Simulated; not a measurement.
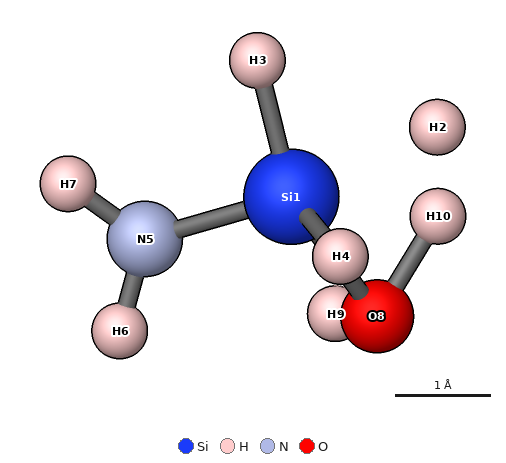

Fig. 1: The starting structure (ball-and-stick view, seen at a tilt; atoms are numbered from 1 in the order of the input). Bond lengths as drawn: H–N 1.02 Å, H–O 0.98 to 1.24 Å, H–Si 1.50 to 1.51 Å, N–Si 1.75 Å and O–Si 1.94 Å.

## SiNH7O: molecular dynamics (part 1 of 4)

System: SiNH7O.
Method: RKS PBE-D4/6-31G*.

It belongs to a series of runs on one base structure; here: dynamics from the highest image of the converged band. Figures and captions count atoms from 1; the log counts them from 0 in places.

Input file:
```yaml
crystal:
  periodic: [false, false, false]
  atoms:
    - { symbol: Si, position_ang: [-0.316507, -0.090916, -0.067068] }
    - { symbol: H, position_ang: [-0.002723, 0.476572, 1.613129] }
    - { symbol: H, position_ang: [1.159647, -0.409172, -0.043406] }
    - { symbol: H, position_ang: [-0.497613, 1.238913, -0.72606] }
    - { symbol: "N", position_ang: [-0.823265, -1.577659, -0.832668] }
    - { symbol: H, position_ang: [-1.760381, -1.710052, -1.213316] }
    - { symbol: H, position_ang: [-0.125033, -2.114789, -1.345401] }
    - { symbol: O, position_ang: [-1.994669, 0.001424, 0.901764] }
    - { symbol: H, position_ang: [-2.242485, -0.911273, 1.174807] }
    - { symbol: H, position_ang: [-1.042769, 0.337752, 1.616819] }
basis:
  gaussian: { orbitals: "6-31G*" }
hamiltonian:
  xc: pbe
  dispersion: d4
md:
  timestep: 0.5
  n_steps: 200
  ensemble: nve
  temperature: 300.0
  initial_velocities: maxwell_boltzmann
  seed: 10869
```

Launched with:
```bash
dft run input.yaml --threads 1 --pin off --max-ram 2048MiB --backend cpu --events-out ev --progress --plain --runs-dir out
```

The program's output:
```
Engine: dft, aarch64-unknown-linux-gnu
Functional definition: PBE
  parameter kappa = 0.804
  parameter beta = 0.06672455060314922
  exchange = pbe_x(kappa = kappa, mu = beta*pi^2/3)
  correlation = pbe_c(beta = beta)
845 factors; their error is unknown
mean field evaluation 1: about -11508.0428 eV, gradient 7.4e1 eV
mean field evaluation 2: about -11468.1685 eV, gradient 1.5e2 eV
mean field evaluation 4: about -11518.1563 eV, gradient 8.6e0 eV
mean field evaluation 8: about -11518.3270 eV, gradient 1.3e-1 eV
mean field evaluation 16: about -11518.2739 eV, gradient 7.8e-5 eV
mean field -11518.27389529 eV, -423.2887582853 hartree, gradient 7.8e-5 eV, S^2 0.000000; 0 other end points of the search recorded, 0 dependent functions left out
the calculation of the forces begins
reference -11518.27392588 eV, -423.2887594096 hartree; 18, 18 occupied and 45, 45 virtual orbitals, 845 factors
md step     0: t =     0.00 fs  T =   300.0 K  F+E_penalty+E_count = -11518.42982067 eV  E_kin = 0.310224 eV  conserved = -11518.11959667 eV  (25 SCF iters)
these checks for a lower state are left out or cut short: starts, cluster_reference, orbital_swaps, neighbouring_geometries, increment
845 factors; their error is unknown
mean field -11518.26797874 eV, -423.2885408564 hartree, gradient 6.5e-6 eV, S^2 0.000000; 0 other end points of the search recorded, 0 dependent functions left out
the calculation of the forces begins
reference -11518.26800933 eV, -423.2885419805 hartree; 18, 18 occupied and 45, 45 virtual orbitals, 845 factors
md step     1: t =     0.50 fs  T =   295.0 K  F+E_penalty+E_count = -11518.42461205 eV  E_kin = 0.305091 eV  conserved = -11518.11952111 eV  (29 SCF iters, 3 dispersion substeps)
[... from here on the SCF iterations and repeated set-up lines of each step are left out, up to the last step ...]
md step     2: t =     1.00 fs  T =   281.2 K  F+E_penalty+E_count = -11518.41012484 eV  E_kin = 0.290801 eV  conserved = -11518.11932411 eV  (29 SCF iters, 3 dispersion substeps)
md step     3: t =     1.50 fs  T =   261.4 K  F+E_penalty+E_count = -11518.38938615 eV  E_kin = 0.270309 eV  conserved = -11518.11907688 eV  (29 SCF iters, 3 dispersion substeps)
md step     4: t =     2.00 fs  T =   239.2 K  F+E_penalty+E_count = -11518.36619473 eV  E_kin = 0.247319 eV  conserved = -11518.11887562 eV  (29 SCF iters, 3 dispersion substeps)
md step     5: t =     2.50 fs  T =   217.5 K  F+E_penalty+E_count = -11518.34366042 eV  E_kin = 0.224872 eV  conserved = -11518.11878830 eV  (29 SCF iters, 3 dispersion substeps)
md step     6: t =     3.00 fs  T =   197.6 K  F+E_penalty+E_count = -11518.32316409 eV  E_kin = 0.204347 eV  conserved = -11518.11881727 eV  (28 SCF iters, 3 dispersion substeps)
md step     7: t =     3.50 fs  T =   179.3 K  F+E_penalty+E_count = -11518.30431768 eV  E_kin = 0.185416 eV  conserved = -11518.11890140 eV  (29 SCF iters, 3 dispersion substeps)
md step     8: t =     4.00 fs  T =   161.4 K  F+E_penalty+E_count = -11518.28586769 eV  E_kin = 0.166905 eV  conserved = -11518.11896237 eV  (29 SCF iters, 3 dispersion substeps)
md step     9: t =     4.50 fs  T =   143.1 K  F+E_penalty+E_count = -11518.26688362 eV  E_kin = 0.147933 eV  conserved = -11518.11895064 eV  (29 SCF iters, 3 dispersion substeps)
md step    10: t =     5.00 fs  T =   124.4 K  F+E_penalty+E_count = -11518.24753229 eV  E_kin = 0.128668 eV  conserved = -11518.11886438 eV  (29 SCF iters, 3 dispersion substeps)
md step    11: t =     5.50 fs  T =   106.8 K  F+E_penalty+E_count = -11518.22913408 eV  E_kin = 0.110395 eV  conserved = -11518.11873886 eV  (29 SCF iters, 3 dispersion substeps)
md step    12: t =     6.00 fs  T =    91.9 K  F+E_penalty+E_count = -11518.21364102 eV  E_kin = 0.095019 eV  conserved = -11518.11862226 eV  (29 SCF iters, 3 dispersion substeps)
md step    13: t =     6.50 fs  T =    81.5 K  F+E_penalty+E_count = -11518.20288503 eV  E_kin = 0.084328 eV  conserved = -11518.11855688 eV  (29 SCF iters, 3 dispersion substeps)
md step    14: t =     7.00 fs  T =    76.7 K  F+E_penalty+E_count = -11518.19790864 eV  E_kin = 0.079342 eV  conserved = -11518.11856708 eV  (29 SCF iters, 3 dispersion substeps)
md step    15: t =     7.50 fs  T =    77.3 K  F+E_penalty+E_count = -11518.19857339 eV  E_kin = 0.079919 eV  conserved = -11518.11865423 eV  (28 SCF iters, 3 dispersion substeps)
md step    16: t =     8.00 fs  T =    81.9 K  F+E_penalty+E_count = -11518.20353058 eV  E_kin = 0.084733 eV  conserved = -11518.11879750 eV  (29 SCF iters, 3 dispersion substeps)
md step    17: t =     8.50 fs  T =    88.6 K  F+E_penalty+E_count = -11518.21056178 eV  E_kin = 0.091607 eV  conserved = -11518.11895526 eV  (26 SCF iters, 3 dispersion substeps)
md step    18: t =     9.00 fs  T =    94.9 K  F+E_penalty+E_count = -11518.21724777 eV  E_kin = 0.098175 eV  conserved = -11518.11907245 eV  (29 SCF iters, 3 dispersion substeps)
md step    19: t =     9.50 fs  T =    99.4 K  F+E_penalty+E_count = -11518.22183895 eV  E_kin = 0.102744 eV  conserved = -11518.11909518 eV  (29 SCF iters, 3 dispersion substeps)
md step    20: t =    10.00 fs  T =   101.6 K  F+E_penalty+E_count = -11518.22408473 eV  E_kin = 0.105091 eV  conserved = -11518.11899350 eV  (29 SCF iters, 3 dispersion substeps)
md step    21: t =    10.50 fs  T =   103.4 K  F+E_penalty+E_count = -11518.22566629 eV  E_kin = 0.106882 eV  conserved = -11518.11878470 eV  (29 SCF iters, 3 dispersion substeps)
md step    22: t =    11.00 fs  T =   107.7 K  F+E_penalty+E_count = -11518.22988969 eV  E_kin = 0.111351 eV  conserved = -11518.11853919 eV  (29 SCF iters, 3 dispersion substeps)
md step    23: t =    11.50 fs  T =   118.2 K  F+E_penalty+E_count = -11518.24056499 eV  E_kin = 0.122208 eV  conserved = -11518.11835651 eV  (29 SCF iters, 3 dispersion substeps)
md step    24: t =    12.00 fs  T =   137.5 K  F+E_penalty+E_count = -11518.26046998 eV  E_kin = 0.142157 eV  conserved = -11518.11831293 eV  (29 SCF iters, 3 dispersion substeps)
md step    25: t =    12.50 fs  T =   166.1 K  F+E_penalty+E_count = -11518.29018177 eV  E_kin = 0.171765 eV  conserved = -11518.11841685 eV  (28 SCF iters, 3 dispersion substeps)
md step    26: t =    13.00 fs  T =   202.4 K  F+E_penalty+E_count = -11518.32793343 eV  E_kin = 0.209324 eV  conserved = -11518.11860905 eV  (29 SCF iters, 3 dispersion substeps)
md step    27: t =    13.50 fs  T =   243.4 K  F+E_penalty+E_count = -11518.37051308 eV  E_kin = 0.251709 eV  conserved = -11518.11880427 eV  (29 SCF iters, 3 dispersion substeps)
md step    28: t =    14.00 fs  T =   286.0 K  F+E_penalty+E_count = -11518.41466685 eV  E_kin = 0.295733 eV  conserved = -11518.11893339 eV  (29 SCF iters, 3 dispersion substeps)
md step    29: t =    14.50 fs  T =   328.4 K  F+E_penalty+E_count = -11518.45856484 eV  E_kin = 0.339596 eV  conserved = -11518.11896875 eV  (29 SCF iters, 3 dispersion substeps)
md step    30: t =    15.00 fs  T =   371.1 K  F+E_penalty+E_count = -11518.50266217 eV  E_kin = 0.383716 eV  conserved = -11518.11894619 eV  (29 SCF iters, 3 dispersion substeps)
md step    31: t =    15.50 fs  T =   415.3 K  F+E_penalty+E_count = -11518.54844429 eV  E_kin = 0.429502 eV  conserved = -11518.11894205 eV  (29 SCF iters, 3 dispersion substeps)
md step    32: t =    16.00 fs  T =   461.7 K  F+E_penalty+E_count = -11518.59641739 eV  E_kin = 0.477423 eV  conserved = -11518.11899439 eV  (29 SCF iters, 3 dispersion substeps)
md step    33: t =    16.50 fs  T =   509.5 K  F+E_penalty+E_count = -11518.64596247 eV  E_kin = 0.526878 eV  conserved = -11518.11908474 eV  (29 SCF iters, 3 dispersion substeps)
md step    34: t =    17.00 fs  T =   558.0 K  F+E_penalty+E_count = -11518.69614807 eV  E_kin = 0.576994 eV  conserved = -11518.11915391 eV  (28 SCF iters, 3 dispersion substeps)
md step    35: t =    17.50 fs  T =   606.8 K  F+E_penalty+E_count = -11518.74663271 eV  E_kin = 0.627502 eV  conserved = -11518.11913120 eV  (26 SCF iters, 3 dispersion substeps)
md step    36: t =    18.00 fs  T =   657.1 K  F+E_penalty+E_count = -11518.79847056 eV  E_kin = 0.679462 eV  conserved = -11518.11900837 eV  (29 SCF iters, 3 dispersion substeps)
md step    37: t =    18.50 fs  T =   710.9 K  F+E_penalty+E_count = -11518.85399838 eV  E_kin = 0.735110 eV  conserved = -11518.11888873 eV  (29 SCF iters, 3 dispersion substeps)
md step    38: t =    19.00 fs  T =   770.1 K  F+E_penalty+E_count = -11518.91521579 eV  E_kin = 0.796300 eV  conserved = -11518.11891583 eV  (29 SCF iters, 3 dispersion substeps)
md step    39: t =    19.50 fs  T =   834.2 K  F+E_penalty+E_count = -11518.98173987 eV  E_kin = 0.862625 eV  conserved = -11518.11911454 eV  (28 SCF iters, 3 dispersion substeps)
md step    40: t =    20.00 fs  T =   900.5 K  F+E_penalty+E_count = -11519.05052108 eV  E_kin = 0.931176 eV  conserved = -11518.11934491 eV  (28 SCF iters, 3 dispersion substeps)
md step    41: t =    20.50 fs  T =   965.6 K  F+E_penalty+E_count = -11519.11791226 eV  E_kin = 0.998466 eV  conserved = -11518.11944661 eV  (28 SCF iters, 3 dispersion substeps)
md step    42: t =    21.00 fs  T =  1027.7 K  F+E_penalty+E_count = -11519.18208119 eV  E_kin = 1.062695 eV  conserved = -11518.11938604 eV  (28 SCF iters, 3 dispersion substeps)
md step    43: t =    21.50 fs  T =  1087.3 K  F+E_penalty+E_count = -11519.24363126 eV  E_kin = 1.124382 eV  conserved = -11518.11924896 eV  (28 SCF iters, 3 dispersion substeps)
md step    44: t =    22.00 fs  T =  1146.2 K  F+E_penalty+E_count = -11519.30441074 eV  E_kin = 1.185274 eV  conserved = -11518.11913668 eV  (28 SCF iters, 3 dispersion substeps)
md step    45: t =    22.50 fs  T =  1205.8 K  F+E_penalty+E_count = -11519.36596023 eV  E_kin = 1.246862 eV  conserved = -11518.11909774 eV  (28 SCF iters, 3 dispersion substeps)
md step    46: t =    23.00 fs  T =  1266.4 K  F+E_penalty+E_count = -11519.42871870 eV  E_kin = 1.309583 eV  conserved = -11518.11913532 eV  (28 SCF iters, 3 dispersion substeps)
md step    47: t =    23.50 fs  T =  1327.5 K  F+E_penalty+E_count = -11519.49197875 eV  E_kin = 1.372731 eV  conserved = -11518.11924804 eV  (28 SCF iters, 3 dispersion substeps)
md step    48: t =    24.00 fs  T =  1387.2 K  F+E_penalty+E_count = -11519.55393206 eV  E_kin = 1.434496 eV  conserved = -11518.11943622 eV  (28 SCF iters, 3 dispersion substeps)
md step    49: t =    24.50 fs  T =  1442.8 K  F+E_penalty+E_count = -11519.61166983 eV  E_kin = 1.492010 eV  conserved = -11518.11965982 eV  (28 SCF iters, 3 dispersion substeps)
md step    50: t =    25.00 fs  T =  1491.3 K  F+E_penalty+E_count = -11519.66187813 eV  E_kin = 1.542082 eV  conserved = -11518.11979573 eV  (28 SCF iters, 3 dispersion substeps)
md step    51: t =    25.50 fs  T =  1531.0 K  F+E_penalty+E_count = -11519.70281214 eV  E_kin = 1.583136 eV  conserved = -11518.11967570 eV  (28 SCF iters, 3 dispersion substeps)
md step    52: t =    26.00 fs  T =  1564.2 K  F+E_penalty+E_count = -11519.73675596 eV  E_kin = 1.617510 eV  conserved = -11518.11924612 eV  (28 SCF iters, 3 dispersion substeps)
md step    53: t =    26.50 fs  T =  1597.3 K  F+E_penalty+E_count = -11519.77051318 eV  E_kin = 1.651768 eV  conserved = -11518.11874478 eV  (28 SCF iters, 3 dispersion substeps)
md step    54: t =    27.00 fs  T =  1637.2 K  F+E_penalty+E_count = -11519.81163505 eV  E_kin = 1.693037 eV  conserved = -11518.11859842 eV  (26 SCF iters, 3 dispersion substeps)
md step    55: t =    27.50 fs  T =  1685.8 K  F+E_penalty+E_count = -11519.86220413 eV  E_kin = 1.743217 eV  conserved = -11518.11898756 eV  (28 SCF iters, 3 dispersion substeps)
md step    56: t =    28.00 fs  T =  1737.5 K  F+E_penalty+E_count = -11519.91631525 eV  E_kin = 1.796701 eV  conserved = -11518.11961392 eV  (28 SCF iters, 3 dispersion substeps)
md step    57: t =    28.50 fs  T =  1783.6 K  F+E_penalty+E_count = -11519.96441515 eV  E_kin = 1.844394 eV  conserved = -11518.12002075 eV  (27 SCF iters, 3 dispersion substeps)
md step    58: t =    29.00 fs  T =  1818.1 K  F+E_penalty+E_count = -11520.00008003 eV  E_kin = 1.880070 eV  conserved = -11518.12001028 eV  (28 SCF iters, 3 dispersion substeps)
md step    59: t =    29.50 fs  T =  1840.8 K  F+E_penalty+E_count = -11520.02320160 eV  E_kin = 1.903500 eV  conserved = -11518.11970167 eV  (28 SCF iters, 3 dispersion substeps)
md step    60: t =    30.00 fs  T =  1855.8 K  F+E_penalty+E_count = -11520.03839131 eV  E_kin = 1.919046 eV  conserved = -11518.11934488 eV  (29 SCF iters, 3 dispersion substeps)
md step    61: t =    30.50 fs  T =  1868.3 K  F+E_penalty+E_count = -11520.05115718 eV  E_kin = 1.932002 eV  conserved = -11518.11915529 eV  (28 SCF iters, 3 dispersion substeps)
md step    62: t =    31.00 fs  T =  1881.2 K  F+E_penalty+E_count = -11520.06450129 eV  E_kin = 1.945262 eV  conserved = -11518.11923880 eV  (28 SCF iters, 3 dispersion substeps)
md step    63: t =    31.50 fs  T =  1893.1 K  F+E_penalty+E_count = -11520.07723251 eV  E_kin = 1.957653 eV  conserved = -11518.11957946 eV  (28 SCF iters, 3 dispersion substeps)
md step    64: t =    32.00 fs  T =  1899.4 K  F+E_penalty+E_count = -11520.08419578 eV  E_kin = 1.964146 eV  conserved = -11518.12005009 eV  (28 SCF iters, 3 dispersion substeps)
md step    65: t =    32.50 fs  T =  1893.3 K  F+E_penalty+E_count = -11520.07828638 eV  E_kin = 1.957857 eV  conserved = -11518.12042922 eV  (28 SCF iters, 3 dispersion substeps)
md step    66: t =    33.00 fs  T =  1869.8 K  F+E_penalty+E_count = -11520.05397178 eV  E_kin = 1.933511 eV  conserved = -11518.12046054 eV  (28 SCF iters, 3 dispersion substeps)
md step    67: t =    33.50 fs  T =  1828.9 K  F+E_penalty+E_count = -11520.01124881 eV  E_kin = 1.891249 eV  conserved = -11518.11999960 eV  (28 SCF iters, 3 dispersion substeps)
md step    68: t =    34.00 fs  T =  1777.8 K  F+E_penalty+E_count = -11519.95762566 eV  E_kin = 1.838412 eV  conserved = -11518.11921380 eV  (28 SCF iters, 3 dispersion substeps)
md step    69: t =    34.50 fs  T =  1727.8 K  F+E_penalty+E_count = -11519.90530677 eV  E_kin = 1.786721 eV  conserved = -11518.11858593 eV  (28 SCF iters, 3 dispersion substeps)
md step    70: t =    35.00 fs  T =  1687.9 K  F+E_penalty+E_count = -11519.86394062 eV  E_kin = 1.745426 eV  conserved = -11518.11851491 eV  (28 SCF iters, 3 dispersion substeps)
md step    71: t =    35.50 fs  T =  1659.4 K  F+E_penalty+E_count = -11519.83482442 eV  E_kin = 1.715928 eV  conserved = -11518.11889619 eV  (29 SCF iters, 3 dispersion substeps)
md step    72: t =    36.00 fs  T =  1637.3 K  F+E_penalty+E_count = -11519.81234863 eV  E_kin = 1.693072 eV  conserved = -11518.11927685 eV  (28 SCF iters, 3 dispersion substeps)
md step    73: t =    36.50 fs  T =  1616.2 K  F+E_penalty+E_count = -11519.79057951 eV  E_kin = 1.671235 eV  conserved = -11518.11934477 eV  (25 SCF iters, 3 dispersion substeps)
md step    74: t =    37.00 fs  T =  1594.7 K  F+E_penalty+E_count = -11519.76811877 eV  E_kin = 1.649004 eV  conserved = -11518.11911475 eV  (28 SCF iters, 3 dispersion substeps)
md step    75: t =    37.50 fs  T =  1575.7 K  F+E_penalty+E_count = -11519.74820631 eV  E_kin = 1.629433 eV  conserved = -11518.11877347 eV  (28 SCF iters, 3 dispersion substeps)
md step    76: t =    38.00 fs  T =  1564.2 K  F+E_penalty+E_count = -11519.73600211 eV  E_kin = 1.617505 eV  conserved = -11518.11849731 eV  (29 SCF iters, 3 dispersion substeps)
md step    77: t =    38.50 fs  T =  1564.1 K  F+E_penalty+E_count = -11519.73578019 eV  E_kin = 1.617389 eV  conserved = -11518.11839151 eV  (28 SCF iters, 3 dispersion substeps)
md step    78: t =    39.00 fs  T =  1576.9 K  F+E_penalty+E_count = -11519.74918057 eV  E_kin = 1.630679 eV  conserved = -11518.11850128 eV  (28 SCF iters, 3 dispersion substeps)
md step    79: t =    39.50 fs  T =  1601.1 K  F+E_penalty+E_count = -11519.77445495 eV  E_kin = 1.655636 eV  conserved = -11518.11881852 eV  (27 SCF iters, 3 dispersion substeps)
md step    80: t =    40.00 fs  T =  1631.8 K  F+E_penalty+E_count = -11519.80664407 eV  E_kin = 1.687394 eV  conserved = -11518.11924983 eV  (27 SCF iters, 3 dispersion substeps)
md step    81: t =    40.50 fs  T =  1662.9 K  F+E_penalty+E_count = -11519.83916645 eV  E_kin = 1.719574 eV  conserved = -11518.11959285 eV  (28 SCF iters, 3 dispersion substeps)
md step    82: t =    41.00 fs  T =  1689.8 K  F+E_penalty+E_count = -11519.86701907 eV  E_kin = 1.747404 eV  conserved = -11518.11961557 eV  (28 SCF iters, 3 dispersion substeps)
md step    83: t =    41.50 fs  T =  1712.5 K  F+E_penalty+E_count = -11519.89016403 eV  E_kin = 1.770891 eV  conserved = -11518.11927334 eV  (28 SCF iters, 3 dispersion substeps)
md step    84: t =    42.00 fs  T =  1735.9 K  F+E_penalty+E_count = -11519.91389015 eV  E_kin = 1.795021 eV  conserved = -11518.11886889 eV  (28 SCF iters, 3 dispersion substeps)
md step    85: t =    42.50 fs  T =  1765.2 K  F+E_penalty+E_count = -11519.94418621 eV  E_kin = 1.825363 eV  conserved = -11518.11882367 eV  (29 SCF iters, 3 dispersion substeps)
md step    86: t =    43.00 fs  T =  1801.1 K  F+E_penalty+E_count = -11519.98165622 eV  E_kin = 1.862453 eV  conserved = -11518.11920320 eV  (29 SCF iters, 3 dispersion substeps)
md step    87: t =    43.50 fs  T =  1838.3 K  F+E_penalty+E_count = -11520.02056616 eV  E_kin = 1.900915 eV  conserved = -11518.11965094 eV  (28 SCF iters, 3 dispersion substeps)
md step    88: t =    44.00 fs  T =  1870.4 K  F+E_penalty+E_count = -11520.05394781 eV  E_kin = 1.934131 eV  conserved = -11518.11981637 eV  (28 SCF iters, 3 dispersion substeps)
md step    89: t =    44.50 fs  T =  1894.6 K  F+E_penalty+E_count = -11520.07885819 eV  E_kin = 1.959200 eV  conserved = -11518.11965865 eV  (28 SCF iters, 3 dispersion substeps)
md step    90: t =    45.00 fs  T =  1912.7 K  F+E_penalty+E_count = -11520.09727530 eV  E_kin = 1.977915 eV  conserved = -11518.11936039 eV  (29 SCF iters, 3 dispersion substeps)
md step    91: t =    45.50 fs  T =  1928.6 K  F+E_penalty+E_count = -11520.11350280 eV  E_kin = 1.994378 eV  conserved = -11518.11912475 eV  (26 SCF iters, 3 dispersion substeps)
md step    92: t =    46.00 fs  T =  1945.6 K  F+E_penalty+E_count = -11520.13101308 eV  E_kin = 2.011941 eV  conserved = -11518.11907202 eV  (28 SCF iters, 3 dispersion substeps)
md step    93: t =    46.50 fs  T =  1964.3 K  F+E_penalty+E_count = -11520.15046926 eV  E_kin = 2.031237 eV  conserved = -11518.11923230 eV  (29 SCF iters, 3 dispersion substeps)
md step    94: t =    47.00 fs  T =  1982.1 K  F+E_penalty+E_count = -11520.16920374 eV  E_kin = 2.049644 eV  conserved = -11518.11955954 eV  (29 SCF iters, 3 dispersion substeps)
md step    95: t =    47.50 fs  T =  1994.1 K  F+E_penalty+E_count = -11520.18198226 eV  E_kin = 2.062054 eV  conserved = -11518.11992860 eV  (28 SCF iters, 3 dispersion substeps)
md step    96: t =    48.00 fs  T =  1995.0 K  F+E_penalty+E_count = -11520.18307654 eV  E_kin = 2.062942 eV  conserved = -11518.12013433 eV  (28 SCF iters, 3 dispersion substeps)
md step    97: t =    48.50 fs  T =  1982.0 K  F+E_penalty+E_count = -11520.16951567 eV  E_kin = 2.049552 eV  conserved = -11518.11996374 eV  (28 SCF iters, 3 dispersion substeps)
md step    98: t =    49.00 fs  T =  1958.1 K  F+E_penalty+E_count = -11520.14422889 eV  E_kin = 2.024847 eV  conserved = -11518.11938238 eV  (28 SCF iters, 3 dispersion substeps)
md step    99: t =    49.50 fs  T =  1931.7 K  F+E_penalty+E_count = -11520.11625829 eV  E_kin = 1.997554 eV  conserved = -11518.11870406 eV  (28 SCF iters, 3 dispersion substeps)
md step   100: t =    50.00 fs  T =  1912.2 K  F+E_penalty+E_count = -11520.09583630 eV  E_kin = 1.977401 eV  conserved = -11518.11843572 eV  (28 SCF iters, 3 dispersion substeps)
```

The PBE-D4/6-31G* dynamics run behind this (10 atoms in its input) took 5.6 min on one thread of Arm Neoverse V1, with a peak memory of 0.11 GiB. The host was shared, and the program was a development build.
